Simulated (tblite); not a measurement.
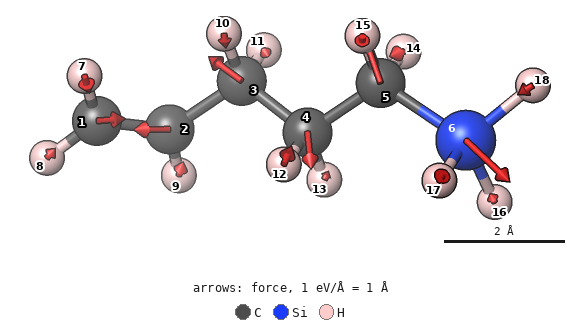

Starting geometry of C$_{5}$H$_{12}$Si with the computed forces as red arrows. A ball-and-stick model, seen at a tilt.

Method: GFN2-xTB geometry optimisation, gas phase in tblite 0.8.0. 

Is this structure relaxed? If not, where do the atoms go?

It isn't relaxed: the largest force vector, on Si6, is 1.23 eV/Å. The final displacements follow the starting forces only in part (cosine between the two patterns 0.31). H9 moves most after the best rigid fit: 0.074 Å. Largest moves by element: H 0.074 Å, C 0.042 Å, Si 0.035 Å. Some distances before and after: C5–Si6 1.864 → 1.901 Å, Si6–H17 1.491 → 1.464 Å, C3–C4 1.515 → 1.533 Å, C4–H12 1.110 → 1.093 Å. Bond angles that change, for instance: C4–C5–Si6 115.9° → 113.0°, H12–C4–H13 105.2° → 107.5°, Si6–C5–H14 107.6° → 109.9°. The energy falls by 1.56 kcal/mol in 38 geometry steps. The run took 0.21 s on 1 thread of Intel(R) Xeon(R) Platinum 8488C (shared host).
